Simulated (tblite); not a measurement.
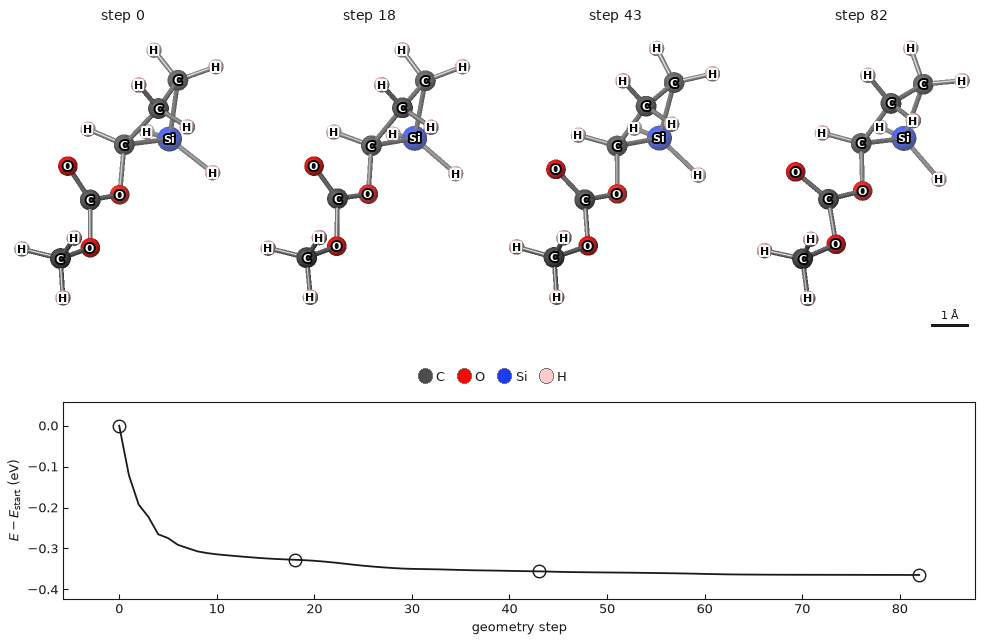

Frames of a relaxation of C5H10O3Si, marked on the history of the run. Style: ball-and-stick. Shown from a free direction.

The calculation used GFN2-xTB geometry optimisation, gas phase (tblite). 

Describe the path.

The energy falls by 0.365 eV in 82 geometry steps. The atom that moves furthest after the best rigid fit is an H atom (0.51 Å). Largest moves by element: H 0.51 Å, O 0.42 Å, C 0.23 Å, Si 0.12 Å. Some distances before and after: C–O 1.366 → 1.326 Å, C–O 1.236 → 1.199 Å, C–C 1.568 → 1.542 Å, H–Si 1.487 → 1.463 Å. Among the angles between lasting bonds that change: Si–C–H 109.6° → 117.5°, C–C–H 114.0° → 109.5°, C–C–C 95.5° → 99.8°. From step 0 to 18: an H atom moves most (0.16 Å), energy −0.328 eV. From step 18 to 43: H atoms move most (0.23 Å), energy −0.028 eV. From step 43 to 82: an H atom moves most (0.22 Å), energy −0.009 eV.

```csv
step,"E − E(0), eV"
0,0.0000
1,-0.1212
2,-0.1929
3,-0.2230
4,-0.2653
5,-0.2746
6,-0.2909
7,-0.2990
8,-0.3069
9,-0.3112
10,-0.3143
14,-0.3225
18,-0.3276
21,-0.3320
25,-0.3421
29,-0.3490
33,-0.3512
37,-0.3535
40,-0.3547
44,-0.3564
48,-0.3581
52,-0.3591
55,-0.3600
59,-0.3616
63,-0.3634
67,-0.3641
71,-0.3643
74,-0.3644
78,-0.3646
82,-0.3647
```

Timing: the GFN2-xTB geometry optimisation behind this (19 atoms in its input) took 0.88 s of wall time on one thread of Intel Xeon Platinum 8488C, with a peak memory of 0.18 GiB. The host was shared with other jobs.
